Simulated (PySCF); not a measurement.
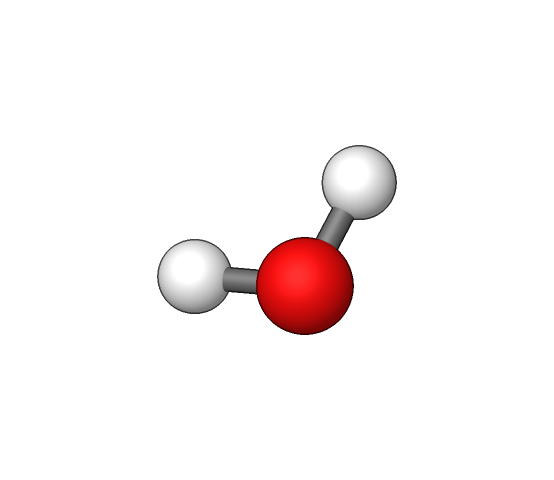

Rendered structure (ball-and-stick style). Colours: oxygen red, hydrogen white.

The geometry was computed by an optimisation with PBE0-D4/def2-TZVP. No frequency run is at hand to confirm it as a minimum.

Description:

It has 3 atoms: 2 hydrogen and 1 oxygen (H2O). The point group is C2v. Coordination: 1 O bent.

A run of the PBE0-D4/def2-TZVP relaxation behind this (3 atoms in its input) took 2.6 s (wall time) on 4 threads of Arm Neoverse V2. The host was shared with other jobs.
